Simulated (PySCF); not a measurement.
# C3H6N2Sn: NMR shieldings, spin-spin couplings, relativistic core levels

Aim: compute the NMR shieldings, spin-spin couplings, relativistic core levels of C3H6N2Sn (`[SnH3][n]1cccn1`).

Computed with PySCF 2.14.0 and routines of our own; the level stands in each step. Atoms count from 0.

## 1. The system as given

12 atoms, charge 0, multiplicity 1; geometry from: GFN2-xTB.

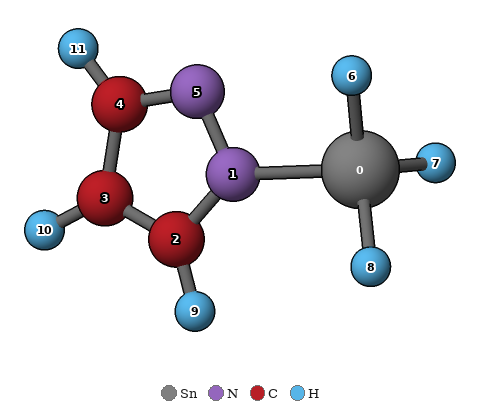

The starting geometry (tin grey, nitrogen purple, carbon red, hydrogen blue); sticks join atoms by distance alone.

## 2. Geometry optimisation at PBE0-D3(BJ)/def2-SVP

Job settings and geometry (Å):

```
{"job": {"xc": "PBE0", "basis": "def2-SVP", "d3": "d3bj", "grid": 1, "maxiter": 30, "shake": 0.01, "kind": "geom"}, "charge": 0, "multiplicity": 1}
Sn     2.241640     0.049810    -0.252440
N      0.200530     0.044710     0.004390
C     -0.662280    -0.007150     1.041930
C     -1.885220    -0.073740     0.548900
C     -1.750540    -0.068990    -0.847280
N     -0.476750     0.016660    -1.152330
H      2.373800     0.879130    -1.680060
H      2.738610    -1.498590    -0.342530
H      2.871740     0.839280     1.090910
H     -0.277710     0.011490     2.068190
H     -2.845410    -0.125760     1.110590
H     -2.488710    -0.095120    -1.599300
```

Launch:

```
$ OMP_NUM_THREADS=1 python heavy_run.py task.json out
```

The driver reads the jobs from task.json and runs them one after another.

What it wrote:

```text
step   0  E = -441.25631589  max force = 0.088654
step   1  E = -441.26434765  max force = 0.014774
step   2  E = -441.26583443  max force = 0.006084
step   3  E = -441.26569679  max force = 0.007948
step   4  E = -441.26601410  max force = 0.002032
step   5  E = -441.26604294  max force = 0.001893
step   6  E = -441.26609181  max force = 0.001046
step   7  E = -441.26614398  max force = 0.000719
step   8  E = -441.26621022  max force = 0.001091
step   9  E = -441.26630184  max force = 0.000853
step  10  E = -441.26640838  max force = 0.000816
step  11  E = -441.26648674  max force = 0.000791
step  12  E = -441.26650024  max force = 0.001416
step  13  E = -441.26651506  max force = 0.000925
step  14  E = -441.26653376  max force = 0.000351
step  15  E = -441.26653699  max force = 0.000157
optimisation converged
```

Wall time 2.1 min (1 thread of Arm Neoverse V1, shared host); peak memory 0.54 GiB.

The steps of the relaxation: (the energy doesn't fall at every step)

```tsv
step	energy from step 0 (eV)	largest force component (eV/Å)
0	0.0000	4.5588
1	-0.2186	0.7597
2	-0.2590	0.3129
3	-0.2553	0.4087
4	-0.2639	0.1045
5	-0.2647	0.0973
6	-0.2660	0.0538
7	-0.2674	0.0370
8	-0.2692	0.0561
9	-0.2717	0.0439
10	-0.2746	0.0420
11	-0.2768	0.0407
12	-0.2771	0.0728
13	-0.2775	0.0476
14	-0.2780	0.0180
15	-0.2781	0.0081
```

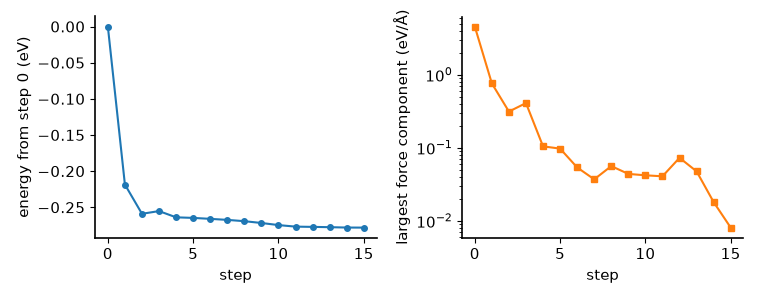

Energy and force, step by step.

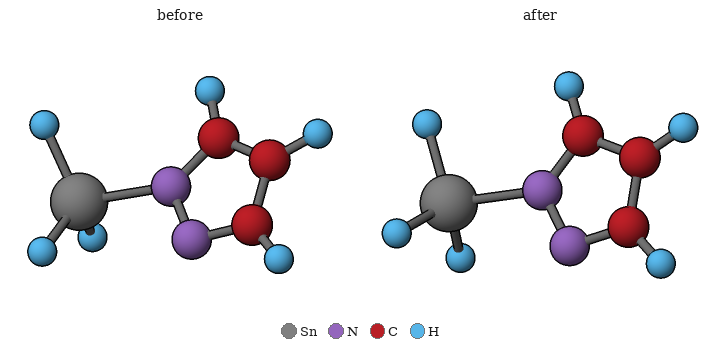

Before and after, at one scale.

Distances of close pairs at the start and the end, largest changes first:

```tsv
bond	before (Å)	after (Å)	change (Å)
Sn0–H7	1.629	1.703	+0.074
C2–C3	1.320	1.382	+0.061
Sn0–H6	1.656	1.703	+0.047
C4–H11	1.054	1.090	+0.036
Sn0–H8	1.681	1.710	+0.030
C3–H10	1.114	1.087	-0.026
Sn0–N1	2.057	2.078	+0.021
C4–N5	1.313	1.325	+0.012
```

The next job starts from the end point, and lists it.

```tsv
at the end point	value
rotational constants (GHz, main isotopes)	8.310, 1.015, 0.918
dipole moment (D)	2.63
```

## 3. NMR shieldings: PBE0/pcJ-1 Sn:dyall-v2z, spin–orbit

Job settings and geometry (Å):

```
{"job": {"kind": "hnmr", "xc": "PBE0", "basis": {"default": "pcJ-1", "Sn": "dyall-v2z"}, "rel": "so"}, "charge": 0, "multiplicity": 1}
Sn     2.612284     0.461730    -0.091949
N      0.546792     0.416884     0.133009
C     -0.270138     0.592200     1.203782
C     -1.567535     0.434441     0.755340
C     -1.423903     0.163454    -0.623249
N     -0.148984     0.155079    -0.984290
H      2.942268     1.669511    -1.246069
H      3.075284    -1.098243    -0.594799
H      3.194770     0.855308     1.467231
H      0.123372     0.813565     2.194736
H     -2.483486     0.505709     1.337003
H     -2.202172    -0.025768    -1.362859
```

Level: PBE0/pcJ-1 Sn:dyall-v2z GIAO NMR shielding, X2C with spin-orbit coupling, screened-nuclear two-electron part, Gaussian nuclei, gas phase.

What it wrote:

```text
spin-free SCF
coarse grid: 48640 points
cycle   1  E = -6403.4507054208  dE =  6.535e-01  |g| = 3.757e-01  |ddm| = 3.230e+00
cycle   2  E = -6403.4415809581  dE =  9.124e-03  |g| = 4.022e-01  |ddm| = 7.197e-01
cycle   3  E = -6403.4766650012  dE = -3.508e-02  |g| = 1.213e-01  |ddm| = 4.113e-01
cycle   4  E = -6403.4790022009  dE = -2.337e-03  |g| = 6.527e-02  |ddm| = 1.251e-01
cycle   5  E = -6403.4799303148  dE = -9.281e-04  |g| = 8.666e-03  |ddm| = 5.231e-02
cycle   6  E = -6403.4799387597  dE = -8.445e-06  |g| = 4.389e-03  |ddm| = 7.563e-03
cycle   7  E = -6403.4799427886  dE = -4.029e-06  |g| = 1.148e-03  |ddm| = 3.791e-03
final grid: 101888 points
cycle   8  E = -6403.4806108695  dE = -1.978e-06  |g| = 3.692e-03  |ddm| = 2.841e-03
cycle   9  E = -6403.4806074305  dE =  3.439e-06  |g| = 4.469e-03  |ddm| = 5.151e-03
cycle  10  E = -6403.4806114410  dE = -4.010e-06  |g| = 1.528e-03  |ddm| = 4.595e-03
cycle  11  E = -6403.4806119591  dE = -5.181e-07  |g| = 2.385e-04  |ddm| = 1.163e-03
cycle  12  E = -6403.4806119694  dE = -1.028e-08  |g| = 3.864e-05  |ddm| = 1.724e-04
cycle  13  E = -6403.4806119697  dE = -2.638e-10  |g| = 2.405e-06  |ddm| = 2.619e-05
converged SCF energy = -6403.4806119697
two-component SCF
cycle   1  E = -6402.8326098903  dE = -6.403e+03  |FDS-SDF| = 9.771e+01
cycle   2  E = -6404.3162980370  dE = -1.484e+00  |FDS-SDF| = 3.261e-01
cycle   3  E = -6404.3167630410  dE = -4.650e-04  |FDS-SDF| = 1.095e-02
cycle   4  E = -6404.3167679308  dE = -4.890e-06  |FDS-SDF| = 6.324e-03
cycle   5  E = -6404.3167693912  dE = -1.460e-06  |FDS-SDF| = 1.312e-03
cycle   6  E = -6404.3167695493  dE = -1.581e-07  |FDS-SDF| = 2.968e-04
cycle   7  E = -6404.3167695621  dE = -1.273e-08  |FDS-SDF| = 1.385e-04
cycle   8  E = -6404.3167695662  dE = -4.096e-09  |FDS-SDF| = 3.477e-05
converged, E = -6404.3167695662

Field gradients (au) and densities at the nuclei (bohr^-3)
atom        Vxx        Vyy        Vzz        centre      nuclear mean
  0 Sn    -1.2696    -1.5956     2.8652     188486.444     183406.400
  1 N     -0.0172    -0.4898     0.5070        204.396        204.391
  2 C      0.1015     0.1026    -0.2042        125.871        125.869
  3 C     -0.0600    -0.0686     0.1287        125.832        125.830
  4 C     -0.0212    -0.1442     0.1653        125.893        125.891
  5 N      0.1837     0.7809    -0.9646        204.867        204.862
  6 H     -0.0562    -0.0580     0.1142          0.390          0.390
  7 H     -0.0561    -0.0580     0.1141          0.390          0.390
  8 H     -0.0539    -0.0576     0.1115          0.391          0.391
  9 H     -0.1370    -0.1678     0.3048          0.470          0.470
 10 H     -0.1438    -0.1685     0.3123          0.468          0.468
 11 H     -0.1398    -0.1632     0.3030          0.472          0.472
without picture change
  0 Sn                           3.1331                    399741.510

Core orbital energies (eV)
atom   shell        mean    spread
  0 Sn 1s       -29055.199   0.000
  0 Sn 2s        -4410.296   0.000
  0 Sn 3s         -861.836   0.000
  0 Sn 4s         -141.180   0.000
  0 Sn 5s          -16.105   0.000
  0 Sn 2p1/2     -4116.378   0.000
  0 Sn 2p3/2     -3886.162   0.012
  0 Sn 3p1/2      -742.257   0.000
  0 Sn 3p3/2      -699.745   0.038
  0 Sn 4p1/2      -100.898   0.000
  0 Sn 4p3/2       -93.227   0.065
  0 Sn 3d3/2      -489.030   0.038
  0 Sn 3d5/2      -480.389   0.050
  0 Sn 4d3/2       -29.880   0.087
  0 Sn 4d5/2       -28.809   0.142

Shielding tensors (ppm)
atom      isotropic    diamagn.    paramagn.     s11        s22        s33       span
  0 Sn     3693.21     4730.52    -1037.32    3612.93    3661.54    3805.14     192.21
  1 N        34.80      327.99     -293.19     -73.60      38.69     139.32     212.92
  2 C        44.05      251.78     -207.73     -44.21      45.10     131.26     175.47
  3 C        73.99      260.41     -186.42      -6.90      66.39     162.47     169.36
  4 C        37.93      251.92     -213.99     -56.48      40.85     129.41     185.90
  5 N       -89.52      322.32     -411.84    -320.33    -120.73     172.48     492.81
  6 H        24.23       26.73       -2.49      13.25      19.66      39.79      26.54
  7 H        24.25       27.01       -2.76      13.32      19.63      39.80      26.48
  8 H        24.29       27.11       -2.82      12.66      20.47      39.74      27.08
  9 H        23.74       30.90       -7.16      20.22      22.98      28.02       7.80
 10 H        24.86       30.80       -5.94      22.71      24.78      27.09       4.39
 11 H        23.57       30.03       -6.46      21.06      24.76      24.89       3.83
```

Wall time 6 min (1 thread of Arm Neoverse V1, shared host); peak memory 1.9 GiB.

From this job:

```tsv
quantity	value
energy from spin-orbit coupling	-0.8362 Eh
```

The fields below are evaluated on a grid from the run's orbitals.

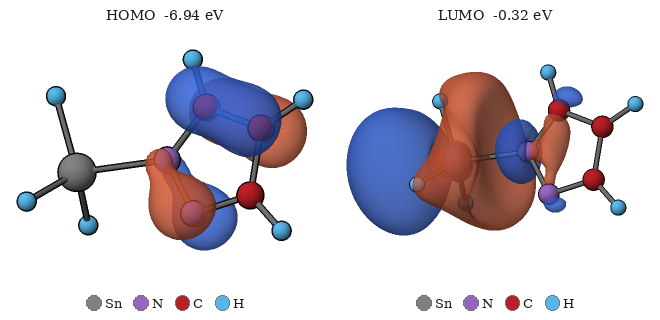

PBE0/dyall-v2z+pcJ-1 orbitals near the gap, drawn at the value that encloses 70 % of each; the two colours are the two signs.

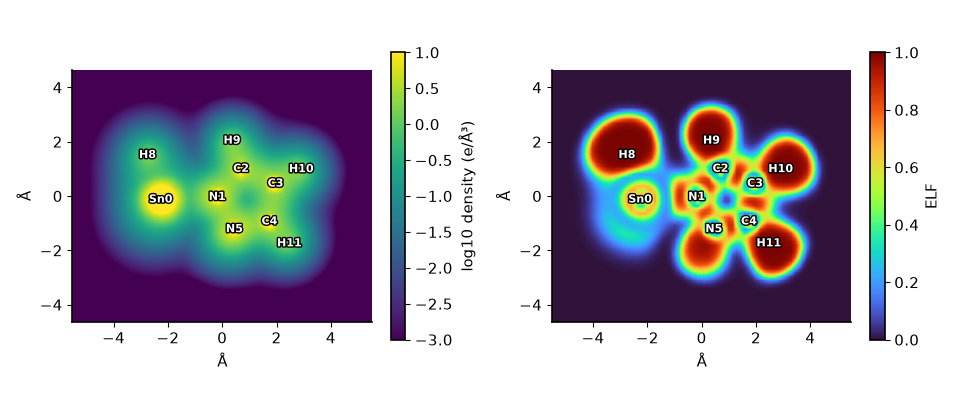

Density (left) and ELF (right) in a plane through or near 10 of the atoms.

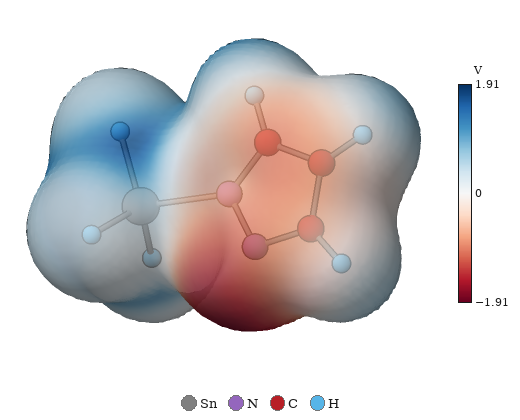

Electrostatic potential on the surface of density 0.002 e/bohr³; red is low, blue high. It runs from -1.69 V near N5 to 1.91 V near Sn0.

## 4. Spin-spin couplings: PBE0/pcJ-1 Sn:dyall-v2z, spin–orbit

The job, as its differences from that of step 3:

```diff
@@ -1,2 +1,2 @@
-{"job": {"kind": "hnmr", "xc": "PBE0", "basis": {"default": "pcJ-1", "Sn": "dyall-v2z"}, "rel": "so"}, "charge": 0, "multiplicity": 1}
+{"job": {"kind": "hj", "xc": "PBE0", "basis": {"default": "pcJ-1", "Sn": "dyall-v2z"}, "rel": "so", "atoms": [0]}, "charge": 0, "multiplicity": 1}
 Sn     2.612284     0.461730    -0.091949
```

Level: PBE0/pcJ-1 Sn:dyall-v2z indirect spin-spin coupling, X2C with spin-orbit coupling, screened-nuclear two-electron part, Gaussian nuclei, gas phase.

What it wrote:

```text
spin-free SCF
coarse grid: 48640 points
cycle   1  E = -6403.4507054208  dE =  6.535e-01  |g| = 3.757e-01  |ddm| = 3.230e+00
cycle   2  E = -6403.4415809581  dE =  9.124e-03  |g| = 4.022e-01  |ddm| = 7.197e-01
cycle   3  E = -6403.4766650012  dE = -3.508e-02  |g| = 1.213e-01  |ddm| = 4.113e-01
cycle   4  E = -6403.4790022009  dE = -2.337e-03  |g| = 6.527e-02  |ddm| = 1.251e-01
cycle   5  E = -6403.4799303148  dE = -9.281e-04  |g| = 8.666e-03  |ddm| = 5.231e-02
cycle   6  E = -6403.4799387597  dE = -8.445e-06  |g| = 4.389e-03  |ddm| = 7.563e-03
cycle   7  E = -6403.4799427886  dE = -4.029e-06  |g| = 1.148e-03  |ddm| = 3.791e-03
final grid: 101888 points
cycle   8  E = -6403.4806108695  dE = -1.978e-06  |g| = 3.692e-03  |ddm| = 2.841e-03
cycle   9  E = -6403.4806074305  dE =  3.439e-06  |g| = 4.469e-03  |ddm| = 5.151e-03
cycle  10  E = -6403.4806114410  dE = -4.010e-06  |g| = 1.528e-03  |ddm| = 4.595e-03
cycle  11  E = -6403.4806119591  dE = -5.181e-07  |g| = 2.385e-04  |ddm| = 1.163e-03
cycle  12  E = -6403.4806119694  dE = -1.028e-08  |g| = 3.864e-05  |ddm| = 1.724e-04
cycle  13  E = -6403.4806119697  dE = -2.638e-10  |g| = 2.405e-06  |ddm| = 2.619e-05
converged SCF energy = -6403.4806119697
two-component SCF
cycle   1  E = -6402.8326098903  dE = -6.403e+03  |FDS-SDF| = 9.771e+01
cycle   2  E = -6404.3162980370  dE = -1.484e+00  |FDS-SDF| = 3.261e-01
cycle   3  E = -6404.3167630410  dE = -4.650e-04  |FDS-SDF| = 1.095e-02
cycle   4  E = -6404.3167679308  dE = -4.890e-06  |FDS-SDF| = 6.324e-03
cycle   5  E = -6404.3167693912  dE = -1.460e-06  |FDS-SDF| = 1.312e-03
cycle   6  E = -6404.3167695493  dE = -1.581e-07  |FDS-SDF| = 2.968e-04
cycle   7  E = -6404.3167695621  dE = -1.273e-08  |FDS-SDF| = 1.385e-04
cycle   8  E = -6404.3167695662  dE = -4.096e-09  |FDS-SDF| = 3.477e-05
converged, E = -6404.3167695662

Indirect spin-spin couplings
  i        j     bonds      J/Hz   K/1e19 T2/J   anisotropy/Hz
  0 119Sn   1  15N    1       78.11      171.01       314.1
  0 119Sn   2  13C    2      -48.10       42.46       -40.7
  0 119Sn   3  13C    3      -12.45       10.99       -22.9
  0 119Sn   4  13C    3      -48.80       43.08       -31.4
  0 119Sn   5  15N    2       58.00      126.99        22.2
  0 119Sn   6   1H    1    -2352.49      522.27      -521.3
  0 119Sn   7   1H    1    -2339.08      519.29      -521.0
  0 119Sn   8   1H    1    -1991.56      442.14      -540.5
  0 119Sn   9   1H    3       -6.05        1.34        -6.1
  0 119Sn  10   1H    4       -8.30        1.84       -11.2
  0 119Sn  11   1H    4       -5.39        1.20        -9.0
```

It took 5 min on 1 thread of Arm Neoverse V1, shared host; peak memory 1.5 GiB.

Key values:

```tsv
quantity	value
energy from spin-orbit coupling	-0.8362 Eh
```

## 5. Relativistic core levels: PBE0/pcJ-1 Sn:dyall-v2z, spin–orbit

The job, as its differences from that of step 4:

```diff
@@ -1,2 +1,2 @@
-{"job": {"kind": "hj", "xc": "PBE0", "basis": {"default": "pcJ-1", "Sn": "dyall-v2z"}, "rel": "so", "atoms": [0]}, "charge": 0, "multiplicity": 1}
+{"job": {"kind": "hxps", "xc": "PBE0", "basis": {"default": "pcJ-1", "Sn": "dyall-v2z"}, "rel": "so", "holes": [[0, "3d"]]}, "charge": 0, "multiplicity": 1}
 Sn     2.612284     0.461730    -0.091949
```

With the program's defaults for keys left out, this is: PBE0/pcJ-1 Sn:dyall-v2z core ionisation, delta-SCF with one localised hole, X2C with spin-orbit coupling, screened-nuclear two-electron part, Gaussian nuclei, gas phase.

What it wrote:

```text
spin-free SCF
coarse grid: 48640 points
cycle   1  E = -6403.4507054208  dE =  6.535e-01  |g| = 3.757e-01  |ddm| = 3.230e+00
cycle   2  E = -6403.4415809581  dE =  9.124e-03  |g| = 4.022e-01  |ddm| = 7.197e-01
cycle   3  E = -6403.4766650012  dE = -3.508e-02  |g| = 1.213e-01  |ddm| = 4.113e-01
cycle   4  E = -6403.4790022009  dE = -2.337e-03  |g| = 6.527e-02  |ddm| = 1.251e-01
cycle   5  E = -6403.4799303148  dE = -9.281e-04  |g| = 8.666e-03  |ddm| = 5.231e-02
cycle   6  E = -6403.4799387597  dE = -8.445e-06  |g| = 4.389e-03  |ddm| = 7.563e-03
cycle   7  E = -6403.4799427886  dE = -4.029e-06  |g| = 1.148e-03  |ddm| = 3.791e-03
final grid: 101888 points
cycle   8  E = -6403.4806108695  dE = -1.978e-06  |g| = 3.692e-03  |ddm| = 2.841e-03
cycle   9  E = -6403.4806074305  dE =  3.439e-06  |g| = 4.469e-03  |ddm| = 5.151e-03
cycle  10  E = -6403.4806114410  dE = -4.010e-06  |g| = 1.528e-03  |ddm| = 4.595e-03
cycle  11  E = -6403.4806119591  dE = -5.181e-07  |g| = 2.385e-04  |ddm| = 1.163e-03
cycle  12  E = -6403.4806119694  dE = -1.028e-08  |g| = 3.864e-05  |ddm| = 1.724e-04
cycle  13  E = -6403.4806119697  dE = -2.638e-10  |g| = 2.405e-06  |ddm| = 2.619e-05
converged SCF energy = -6403.4806119697
two-component SCF
cycle   1  E = -6402.8326098903  dE = -6.403e+03  |FDS-SDF| = 9.771e+01
cycle   2  E = -6404.3162980370  dE = -1.484e+00  |FDS-SDF| = 3.261e-01
cycle   3  E = -6404.3167630410  dE = -4.650e-04  |FDS-SDF| = 1.095e-02
cycle   4  E = -6404.3167679308  dE = -4.890e-06  |FDS-SDF| = 6.324e-03
cycle   5  E = -6404.3167693912  dE = -1.460e-06  |FDS-SDF| = 1.312e-03
cycle   6  E = -6404.3167695493  dE = -1.581e-07  |FDS-SDF| = 2.968e-04
cycle   7  E = -6404.3167695621  dE = -1.273e-08  |FDS-SDF| = 1.385e-04
cycle   8  E = -6404.3167695662  dE = -4.096e-09  |FDS-SDF| = 3.477e-05
converged, E = -6404.3167695662

Field gradients (au) and densities at the nuclei (bohr^-3)
atom        Vxx        Vyy        Vzz        centre      nuclear mean
  0 Sn    -1.2696    -1.5956     2.8652     188486.444     183406.400
  1 N     -0.0172    -0.4898     0.5070        204.396        204.391
  2 C      0.1015     0.1026    -0.2042        125.871        125.869
  3 C     -0.0600    -0.0686     0.1287        125.832        125.830
  4 C     -0.0212    -0.1442     0.1653        125.893        125.891
  5 N      0.1837     0.7809    -0.9646        204.867        204.862
  6 H     -0.0562    -0.0580     0.1142          0.390          0.390
  7 H     -0.0561    -0.0580     0.1141          0.390          0.390
  8 H     -0.0539    -0.0576     0.1115          0.391          0.391
  9 H     -0.1370    -0.1678     0.3048          0.470          0.470
 10 H     -0.1438    -0.1685     0.3123          0.468          0.468
 11 H     -0.1398    -0.1632     0.3030          0.472          0.472
without picture change
  0 Sn                           3.1331                    399741.510

Core orbital energies (eV)
atom   shell        mean    spread
  0 Sn 1s       -29055.199   0.000
  0 Sn 2s        -4410.296   0.000
  0 Sn 3s         -861.836   0.000
  0 Sn 4s         -141.180   0.000
  0 Sn 5s          -16.105   0.000
  0 Sn 2p1/2     -4116.378   0.000
  0 Sn 2p3/2     -3886.162   0.012
  0 Sn 3p1/2      -742.257   0.000
  0 Sn 3p3/2      -699.745   0.038
  0 Sn 4p1/2      -100.898   0.000
  0 Sn 4p3/2       -93.227   0.065
  0 Sn 3d3/2      -489.030   0.038
  0 Sn 3d5/2      -480.389   0.050
  0 Sn 4d3/2       -29.880   0.087
  0 Sn 4d5/2       -28.809   0.142

hole in 3d5/2 of atom 0
cycle   1  E = -6385.6003202385  dE = -6.386e+03  |FDS-SDF| = 4.388e+00
cycle   2  E = -6385.7311295040  dE = -1.308e-01  |FDS-SDF| = 3.567e+00
cycle   3  E = -6386.2641641764  dE = -5.330e-01  |FDS-SDF| = 1.756e-01
cycle   4  E = -6386.2665517886  dE = -2.388e-03  |FDS-SDF| = 1.084e-01
cycle   5  E = -6386.2690563932  dE = -2.505e-03  |FDS-SDF| = 2.329e-02
cycle   6  E = -6386.2691420727  dE = -8.568e-05  |FDS-SDF| = 7.006e-03
cycle   7  E = -6386.2691523288  dE = -1.026e-05  |FDS-SDF| = 1.559e-03
cycle   8  E = -6386.2691529018  dE = -5.729e-07  |FDS-SDF| = 8.405e-04
cycle   9  E = -6386.2691530577  dE = -1.560e-07  |FDS-SDF| = 1.417e-04
cycle  10  E = -6386.2691530672  dE = -9.450e-09  |FDS-SDF| = 1.271e-04
converged, E = -6386.2691530672

Core binding energies (eV)
atom   line    delta-SCF   -orbital   splitting
  0 Sn 3d5/2      491.09     480.39     8.641
```

Run time: 4.6 min. Hardware: 1 thread of Arm Neoverse V1, shared host; peak memory 1.6 GiB.

Key values:

```tsv
quantity	value
energy from spin-orbit coupling	-0.8362 Eh
```

[end of part 1 of 2]
